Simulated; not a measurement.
# CmSe: single-point calculation (part 1 of 2)

CmSe (slab, 6 atoms in the cell), computed with DFT PBE+U, scalar-relativistic, plane waves, PAW, Ueff = 4 eV on Cm f, spin-polarised.

It belongs to a series of runs on one base structure; here: (1 1 1) slab cut from the bulk. Figures and captions count atoms from 1; the log counts them from 0 in places.

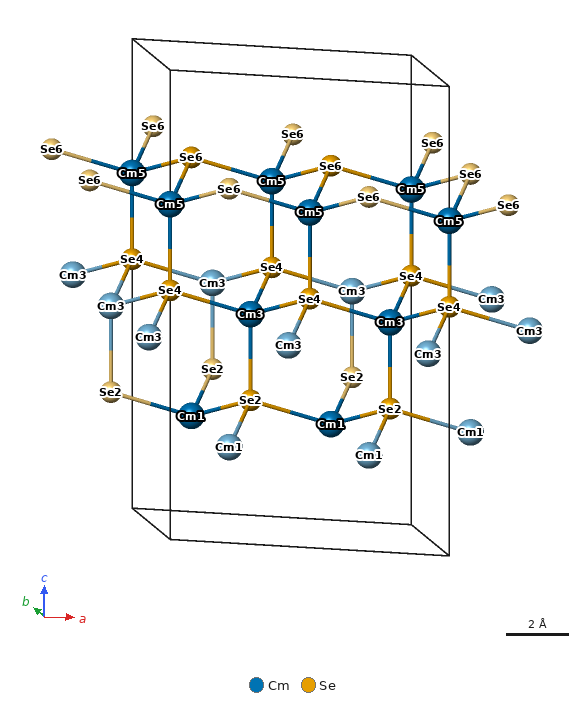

The structure as given in the input (ball-and-stick view of the 2 × 1 repeat of the cell, with the vacuum cut short, seen slightly off an axis; neighbours outside the cell are drawn fainter; atoms are numbered from 1 in the order of the input).

## Input file
```yaml
crystal:
  lattice:
    - [4.6681257479, 0.0, 0.0]
    - [-2.334062874, 4.0427154858, 0.0]
    - [0.0, 0.0, 23.5758946032]
  atoms:
    - { symbol: Cm, position: [0.3333333333, 0.6666666667, 0.3181215443], spin: 7.65 }
    - { symbol: Se, position: [0.6666666667, 0.3333333333, 0.3585389789] }
    - { symbol: Cm, position: [0.6666666667, 0.3333333333, 0.4797912827], spin: 7.65 }
    - { symbol: Se, position: [0.0, 0.0, 0.5202087173] }
    - { symbol: Cm, position: [0.0, 0.0, 0.6414610211], spin: 7.65 }
    - { symbol: Se, position: [0.3333333333, 0.6666666667, 0.6818784557] }
basis:
  ecutwfc: 420
kpoints:
  mp_grid: { grid: [6, 6, 1] }
hamiltonian:
  xc: pbe
  hubbard: { sites: [{ species: Cm, l: f, u_eff: 4.0 }] }
scf:
  occupations: { method: gaussian, width: 0.1 }
  lower_state_search: "off"
output:
  forces: true
  eigenvalues: true
  hubbard: { sites: [{ species: Cm, l: f }] }
  populations: true
  write_density: true
  write_potential: true
  elf: true
  volumetric_format: npy
magnetization:
  spin_polarized: true
efield:
  axis: 3
  dipole_correction: true
  ramp_width: 0.04
```

Launched with:
```bash
dft run input.yaml --threads 4 --pin off --max-ram 10240MiB --backend cpu --events-out ev --progress --plain --runs-dir out
```

## The program's output
```
Cm: projections on atomic orbitals take those of the free atom [Xe 4f14 5d10] 5f7 6s2 6p6 6d1 7s2, of charge +0.00 (hamiltonian.pseudopotentials.projection_atoms); the dataset's partial waves leave at most 1.5e-4 of an orbital's norm unspanned inside its sphere
Se: projections on atomic orbitals take those of the free atom [Ar] 3d10 4s2 4p4, of charge +0.00 (hamiltonian.pseudopotentials.projection_atoms); the dataset's partial waves leave at most 2.3e-6 of an orbital's norm unspanned inside its sphere
Engine: dft, aarch64-unknown-linux-gnu
Pseudopotentials: kind: paw
Pseudopotential: Cm, paw, valence charge 18, recommended cutoff 420 eV (normal), Cm.paw
Pseudopotential: Se, paw, valence charge 16, recommended cutoff 420 eV (normal), Se.paw
Functional definition: PBE
  parameter kappa = 0.804
  parameter beta = 0.06672455060314922
  exchange = pbe_x(kappa = kappa, mu = beta*pi^2/3)
  correlation = pbe_c(beta = beta)
Crystal: 6 atoms, lattice volume = 444.922 Å³
Basis set: ecut = 420 eV, 8749 PW (Γ), exchange–correlation on 64×64×320 points (8 copies of the dense FFT grid, shifted against one another)
Bands: 75, of which v1, the nominal top of the filled ones, is band 51 counted from 1 (50 counted from 0)
Symmetry: 6 space group operations
k-points: 7 of 36 (time reversal used)
Non-local potential: Cm, projectors of the file, l = 0: 3, l = 1: 2, l = 2: 2, l = 3: 3
Non-local potential: Se, projectors of the file, l = 0: 2, l = 1: 2, l = 2: 3, l = 3: 1
PAW form: soft (Blöchl's): semilocal exchange-correlation on the pseudo side does not see the compensation charge
PAW one-centre angular grid: Cm, 590 points (default); XC on 64 Gauss nodes
PAW one-centre angular grid: Se, 590 points (default); XC on 64 Gauss nodes
Initial density: superposition of atomic densities (neutral atoms: chi_scale 0, normalization atom)
Starting moments: Σ|m| = 22.95 μB on 3 of 6 sites
Initial wavefunctions: pseudopotential atomic-orbital guess
Functional: x = pbe(κ = 0.804, μ = 0.2195149727645171), c = pbe(β = 0.06672455060314922)
SCF iter   1: F=—  HF=-64992.944373 eV  |F-HF|=—  |Δ(HF+E_count)|=         —  Δρ=7.41e-2 (↑6.42e-2 ↓7.41e-2)  dr2=7.74e0  dr2_m=1.91e1  M=23.598 μB ∫|m|=24.006 μB  β_m=1.00  ethr=3.10e-3  p=-0.000 e·Å  D=-1.72e-7 V/Å  ΔV_dip=0.00 eV  dr2_dipole=2.21e0  V_vac-E_F(+/−)=4.10/4.10 eV  ⟨swp⟩=6.7  Hψ=3952  notcnv=0
efield: sawtooth ramp at fractional position 0.9800 (placed from the atoms, in the widest stretch of the axis that holds none; the zero of the levels goes with the place), width 0.0400; the density the first Hamiltonian is built on has a dipole p = -0.000 e·Å; the dipole correction subtracts the counter field D = -1.72e-7 V/Å, which shifts the + side's vacuum level by +0.00 eV against the − side's; the planar-averaged density in the ramp window peaks in size at 8.6e-7 e/Å³
preconditioner: auto → none  [metal: Δε(μ)=0.032 eV  Ē_g=8.076 eV  σ=0.100 eV  W_gap=0.17  n_scr=82 (ndim 8)  ℏωp=12.2 eV  f_vac=0.485  D(μ)=6.15/eV (n_scr^D=28)  sad-step TF]
SCF iter   2: F=—  HF=-64984.580527 eV  |F-HF|=—  |Δ(HF+E_count)|=    8.36e0  Δρ=1.14e-2 (↑8.39e-3 ↓1.14e-2)  dr2=4.13e0  dr2_m=1.40e-1  M=23.551 μB ∫|m|=23.947 μB  β_m=1.00  ethr=3.10e-3  p=-0.000 e·Å  D=-5.06e-6 V/Å  ΔV_dip=0.00 eV  dr2_dipole=1.25e0  V_vac-E_F(+/−)=4.00/4.00 eV  ⟨swp⟩=2.1  Hψ=2065  notcnv=0  defer=99  κ⁻¹=1.0e0(r=1)
SCF iter   3: F=—  HF=-64989.268934 eV  |F-HF|=—  |Δ(HF+E_count)|=    4.69e0  Δρ=4.76e-3 (↑4.76e-3 ↓3.38e-3)  dr2=2.34e0  dr2_m=1.57e-2  M=23.348 μB ∫|m|=23.860 μB  β_m=0.30  ethr=3.10e-3  p=-0.125 e·Å  D=-5.09e-2 V/Å  ΔV_dip=1.20 eV  dr2_dipole=1.43e0  V_vac-E_F(+/−)=4.45/3.25 eV  ⟨swp⟩=3.4  Hψ=2441  notcnv=0  defer=97  κ⁻¹=9.8e-3(r=2)
SCF iter   4: F=—  HF=-64992.192687 eV  |F-HF|=—  |Δ(HF+E_count)|=    2.92e0  Δρ=3.11e-3 (↑3.11e-3 ↓3.09e-3)  dr2=9.02e-1  dr2_m=1.61e-3  M=23.502 μB ∫|m|=23.935 μB  β_m=0.30  ethr=2.30e-3  p=-0.017 e·Å  D=-6.78e-3 V/Å  ΔV_dip=0.16 eV  dr2_dipole=4.82e-1  V_vac-E_F(+/−)=3.72/3.56 eV  ⟨swp⟩=2.5  Hψ=1926  notcnv=0  defer=97  κ⁻¹=1.8e-3(r=3)
SCF iter   5: F=—  HF=-64993.854765 eV  |F-HF|=—  |Δ(HF+E_count)|=    1.66e0  Δρ=2.23e-3 (↑2.23e-3 ↓2.22e-3)  dr2=1.22e-1  dr2_m=4.47e-3  M=23.555 μB ∫|m|=23.990 μB  β_m=0.30  ethr=8.84e-4  p=-0.054 e·Å  D=-2.21e-2 V/Å  ΔV_dip=0.52 eV  dr2_dipole=1.58e-2  V_vac-E_F(+/−)=3.79/3.27 eV  ⟨swp⟩=2.6  Hψ=1591  notcnv=0  defer=97  κ⁻¹=1.4e-3(r=4)
SCF iter   6: F=—  HF=-64994.609222 eV  |F-HF|=—  |Δ(HF+E_count)|=   7.54e-1  Δρ=1.77e-3 (↑1.45e-3 ↓1.77e-3)  dr2=6.15e-2  dr2_m=2.96e-3  M=23.555 μB ∫|m|=23.989 μB  β_m=0.30  ethr=1.19e-4  p=-0.055 e·Å  D=-2.24e-2 V/Å  ΔV_dip=0.53 eV  dr2_dipole=6.81e-3  V_vac-E_F(+/−)=3.88/3.35 eV  ⟨swp⟩=2.0  Hψ=1911  notcnv=0  defer=96  κ⁻¹=1.2e-3(r=5)
SCF iter   7: F=—  HF=-64994.964746 eV  |F-HF|=—  |Δ(HF+E_count)|=   3.56e-1  Δρ=1.11e-3 (↑1.05e-3 ↓1.11e-3)  dr2=6.82e-3  dr2_m=2.86e-3  M=23.570 μB ∫|m|=23.998 μB  β_m=0.30  ethr=6.03e-5  p=-0.038 e·Å  D=-1.54e-2 V/Å  ΔV_dip=0.36 eV  dr2_dipole=4.39e-5  V_vac-E_F(+/−)=3.67/3.31 eV  ⟨swp⟩=2.1  Hψ=1875  notcnv=0  defer=96  κ⁻¹=2.1e-4(r=6)
SCF iter   8: F=—  HF=-64995.139646 eV  |F-HF|=—  |Δ(HF+E_count)|=   1.75e-1  Δρ=8.04e-4 (↑6.96e-4 ↓8.04e-4)  dr2=1.56e-3  dr2_m=1.79e-3  M=23.573 μB ∫|m|=24.001 μB  β_m=1.20  ethr=6.69e-6  p=-0.039 e·Å  D=-1.57e-2 V/Å  ΔV_dip=0.37 eV  dr2_dipole=3.87e-4  V_vac-E_F(+/−)=3.68/3.31 eV  ⟨swp⟩=2.0  Hψ=1755  notcnv=0  defer=96
Mixer restart at iter 8: flushing history
spin-set hold released at iteration 8 (site moments contracting): the magnetisation degrees of freedom join the quasi-Newton model from the next iteration; the mixer history was flushed
SCF iter   9: F=—  HF=-64995.240142 eV  |F-HF|=—  |Δ(HF+E_count)|=   1.00e-1  Δρ=3.43e-4 (↑3.43e-4 ↓2.60e-4)  dr2=1.74e-2  dr2_m=4.82e-5  M=23.582 μB ∫|m|=24.005 μB  β_m=1.20  ethr=1.53e-6  p=-0.026 e·Å  D=-1.04e-2 V/Å  ΔV_dip=0.25 eV  dr2_dipole=1.14e-2  V_vac-E_F(+/−)=3.62/3.37 eV  ⟨swp⟩=2.6  Hψ=1691  notcnv=0  defer=96  κ⁻¹=1.0e0(r=1)
SCF iter  10: F=—  HF=-64995.247524 eV  |F-HF|=—  |Δ(HF+E_count)|=   7.38e-3  Δρ=3.73e-4 (↑3.73e-4 ↓2.38e-4)  dr2=1.38e-2  dr2_m=6.01e-5  M=23.589 μB ∫|m|=24.015 μB  β_m=1.20  ethr=1.53e-6  p=-0.039 e·Å  D=-1.57e-2 V/Å  ΔV_dip=0.37 eV  dr2_dipole=8.15e-3  V_vac-E_F(+/−)=3.69/3.32 eV  ⟨swp⟩=1.9  Hψ=1268  notcnv=0  defer=96  κ⁻¹=1.2e-2(r=2)
SCF iter  11: F=—  HF=-64995.275945 eV  |F-HF|=—  |Δ(HF+E_count)|=   2.84e-2  Δρ=2.10e-4 (↑1.85e-4 ↓2.10e-4)  dr2=9.36e-4  dr2_m=6.05e-6  M=23.587 μB ∫|m|=24.010 μB  β_m=1.20  ethr=1.53e-6  p=-0.034 e·Å  D=-1.36e-2 V/Å  ΔV_dip=0.32 eV  dr2_dipole=9.71e-5  V_vac-E_F(+/−)=3.67/3.35 eV  ⟨swp⟩=2.0  Hψ=1675  notcnv=0  defer=96  κ⁻¹=5.2e-3(r=3)
SCF iter  12: F=—  HF=-64995.289639 eV  |F-HF|=—  |Δ(HF+E_count)|=   1.37e-2  Δρ=1.67e-4 (↑1.37e-4 ↓1.67e-4)  dr2=3.15e-4  dr2_m=3.54e-6  M=23.587 μB ∫|m|=24.009 μB  β_m=1.20  ethr=9.18e-7  p=-0.032 e·Å  D=-1.31e-2 V/Å  ΔV_dip=0.31 eV  dr2_dipole=2.81e-7  V_vac-E_F(+/−)=3.65/3.35 eV  ⟨swp⟩=2.0  Hψ=1664  notcnv=0  defer=96  κ⁻¹=5.7e-4(r=4)
SCF iter  13: F=—  HF=-64995.309758 eV  |F-HF|=—  |Δ(HF+E_count)|=   2.01e-2  Δρ=5.01e-5 (↑4.76e-5 ↓5.01e-5)  dr2=9.98e-5  dr2_m=1.65e-6  M=23.587 μB ∫|m|=24.008 μB  β_m=1.20  ethr=3.09e-7  p=-0.032 e·Å  D=-1.32e-2 V/Å  ΔV_dip=0.31 eV  dr2_dipole=3.89e-5  V_vac-E_F(+/−)=3.65/3.34 eV  ⟨swp⟩=2.5  Hψ=1733  notcnv=0  defer=96  κ⁻¹=1.6e-4(r=5)
SCF iter  14: F=—  HF=-64995.311016 eV  |F-HF|=—  |Δ(HF+E_count)|=   1.26e-3  Δρ=1.88e-5 (↑1.51e-5 ↓1.88e-5)  dr2=4.51e-6  dr2_m=8.27e-8  M=23.587 μB ∫|m|=24.008 μB  β_m=1.20  ethr=9.78e-8  p=-0.033 e·Å  D=-1.35e-2 V/Å  ΔV_dip=0.32 eV  dr2_dipole=1.01e-7  V_vac-E_F(+/−)=3.65/3.33 eV  ⟨swp⟩=2.0  Hψ=1745  notcnv=0  defer=96  κ⁻¹=4.0e-5(r=6)
SCF iter  15: F=—  HF=-64995.311109 eV  |F-HF|=—  |Δ(HF+E_count)|=   9.30e-5  Δρ=5.43e-6 (↑5.36e-6 ↓5.43e-6)  dr2=6.15e-7  dr2_m=1.27e-8  M=23.588 μB ∫|m|=24.008 μB  β_m=1.20  ethr=4.42e-9  p=-0.033 e·Å  D=-1.35e-2 V/Å  ΔV_dip=0.32 eV  dr2_dipole=1.54e-7  V_vac-E_F(+/−)=3.65/3.33 eV  ⟨swp⟩=2.3  Hψ=1682  notcnv=0  defer=96  κ⁻¹=9.6e-6(r=7)
SCF iter  16: F=—  HF=-64995.311108 eV  |F-HF|=—  |Δ(HF+E_count)|=   1.52e-6  Δρ=3.58e-6 (↑3.08e-6 ↓3.58e-6)  dr2=1.54e-7  dr2_m=2.42e-9  M=23.588 μB ∫|m|=24.009 μB  β_m=1.20  ethr=6.03e-10  p=-0.033 e·Å  D=-1.35e-2 V/Å  ΔV_dip=0.32 eV  dr2_dipole=1.09e-8  V_vac-E_F(+/−)=3.65/3.33 eV  ⟨swp⟩=2.6  Hψ=1559  notcnv=0  defer=96  κ⁻¹=1.3e-6(r=8)
SCF iter  17: F=—  HF=-64995.311108 eV  |F-HF|=—  |Δ(HF+E_count)|=   6.10e-7  Δρ=2.14e-6 (↑1.87e-6 ↓2.14e-6)  dr2=4.86e-8  dr2_m=5.80e-10  M=23.588 μB ∫|m|=24.009 μB  β_m=1.20  ethr=9.80e-11  p=-0.033 e·Å  D=-1.35e-2 V/Å  ΔV_dip=0.32 eV  dr2_dipole=1.24e-9  V_vac-E_F(+/−)=3.65/3.33 eV  ⟨swp⟩=17.4  Hψ=6797  notcnv=0  κ⁻¹=3.3e-7(r=8)
SCF iter  18: F=—  HF=-64995.311110 eV  |F-HF|=—  |Δ(HF+E_count)|=   1.39e-6  Δρ=1.06e-6 (↑8.34e-7 ↓1.06e-6)  dr2=1.55e-8  dr2_m=4.07e-10  M=23.588 μB ∫|m|=24.009 μB  β_m=1.20  ethr=4.77e-11  p=-0.033 e·Å  D=-1.35e-2 V/Å  ΔV_dip=0.32 eV  dr2_dipole=3.10e-9  V_vac-E_F(+/−)=3.65/3.33 eV  ⟨swp⟩=9.9  Hψ=5882  notcnv=0  κ⁻¹=6.9e-7(r=8)
SCF iter  19: F=-64995.311110 eV  HF=-64995.311110 eV  |F-HF|=1.40e-9  |Δ(HF+E_count)|=   4.02e-7  Δρ=2.80e-7 (↑2.37e-7 ↓2.80e-7)  dr2=1.27e-9  dr2_m=1.46e-11  M=23.588 μB ∫|m|=24.009 μB  ethr=1.52e-11  p=-0.033 e·Å  D=-1.35e-2 V/Å  ΔV_dip=0.32 eV  dr2_dipole=4.03e-10  V_vac-E_F(+/−)=3.65/3.33 eV  ⟨swp⟩=9.1  Hψ=5680  notcnv=0
SCF 1 converged in 19 iterations: F = -64995.311110 eV  dr2 = 1.27e-9
  greatest PAW one-centre occupation: 1.000 electrons in one spin orbital (limit 2), on the Se atom at site 1 (counted from 0), in its partial waves of l = 2
```

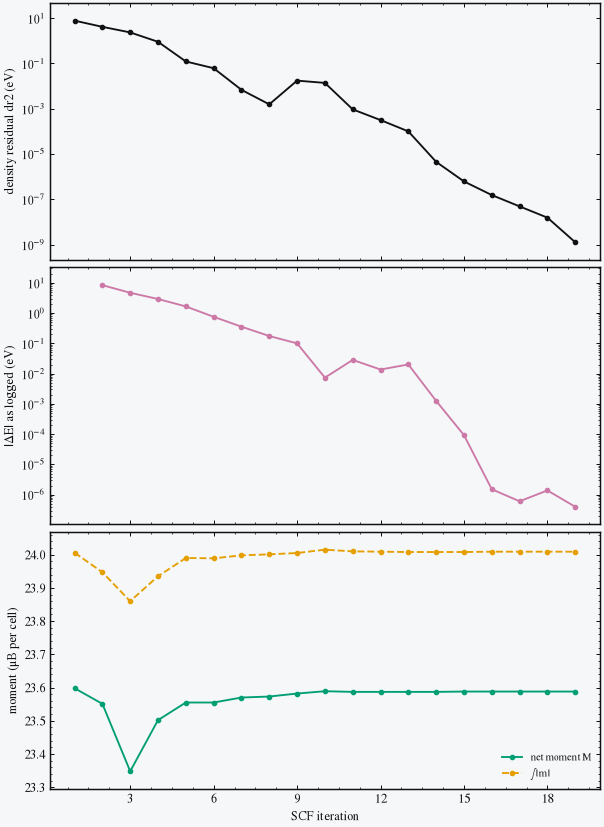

Convergence of the self-consistent field: density residual dr2, size of the energy change and magnetic moment against the SCF iteration. The residual comes down, with one marked jump up, by a factor of about 10, at step 9. The net moment starts and ends at 23.6 μB per cell.

```
WARN: The output density's exchange-correlation potential varies sharply where the density is thin. Do not read a vacuum level from v_tot or v_xc, or from such a field of the output density. On a cell that repeats whose density bears no net charge and no dipole along the vacuum's axis use v_es (v_loc + v_h of the components); under efield.dipole_correction with no amplitude use v_es + v_field, which holds any external_charges[].barrier, or the levels of the report's work_function block, which leave it out; under a non-zero efield.amplitude the vacuum is tilted and has no level; on a cell that repeats and bears such a dipole with no correction it is tilted too, and efield.dipole_correction with no amplitude gives each side of its ramp a level where efield: is served; in a cell that repeats whose density bears a net charge (total_charge, or a fill off its count) it is curved and has none; of a slab under crystal.periodic whose density bears no net charge use v_es, which has a level on each side, short of where the two are joined; of another it falls or rises all the way out and has none; of a slab beside external_charges read slab_vacuum_level instead, which it has where they leave it neutral. The grid or the basis barely resolves most such structure, and the values can differ between equally converged runs; as a rule a tighter scf.convergence.dr2_threshold does not remove it. Where the density itself ripples (under the LDA too) a higher basis.ecutwfc lessens it. The files hold the spikes' plane waves up to the density's cutoff. Files: v_tot_of_output_density and the like, and their columns of v_z.tsv (output.write_potential); v_xc_of_output_density and the like, and their columns of v_comp_z.tsv (output.write_potential_components). Measured: with its Gaussian average of σ = 0.25 Å subtracted twice, the exchange-correlation potential is over 0.1 eV at 5526 of the grid points where the equally averaged density (valence and model cores) is under 1e-3 e/Å³, and 2.51 eV at the most among them, at an averaged density of 7.8e-8 e/Å³. The input density's (outcome.potential() and, of a run that writes arrays, v_tot and v_xc) is over 0.1 eV, so measured, at 5743 points of its own thin density, 2.32 eV at the most. See output.write_potential in the manual, Limitations
this state was not tested for a lower state beside it, because the mixer in use, unlike msr1, does not test its closes by its own steps (another_mixer; see scf.mixing.algorithm and scf.lower_state_search)
SCF converged after 19 iterations
Magnetization: 23.5876 μB (62.7938 up, 39.2062 down)
Absolute magnetization: 23.9908 μB (∫|ρ↑−ρ↓|, with the PAW one-centre terms)
Spin contamination: 0.0601 ħ² per cell (⟨S²⟩ above its minimum at these occupations)
Per-site moments (μB) at R_I (Å): [(7.066501947353827, 1.1791855079562836), (-0.030854742706987685, 1.1791855079562836), (6.990059043105836, 1.1791855079562834), (-0.05382940800039751, 1.1791855079562834), (6.911372927464948, 1.1791855079562839), (-0.07049128778022547, 1.1791855079562839)]
Free energy (F): -64995.311110 eV
Harris-Foulkes:  -64995.311110 eV  (|F-HF|=1.40e-9)
Internal energy: -64995.305246 eV  (E = F + TS)
E sigma→0 (E₀):  -64995.308178 eV
Entropy (-TS):   -0.005864 eV (-0.977 meV/atom)
Fermi energy:    3.034485 eV
Dipole field:    D = -0.013507 V/Å  (p = -0.033211 e·Å, saw-weighted, corrected)
Work function:   Φ+ = 3.6504 eV   Φ− = 3.3319 eV
Levels:          The Fermi level and band energies are counted from a zero that moves with the ramp; work functions are not
```

Timing: the PBE+U single point behind this (6 atoms in its input) took 27 s of wall time on 4 threads of Arm Neoverse V1, with a peak memory of 1.2 GiB. The host was shared, so the time is rough. The program was a development build.
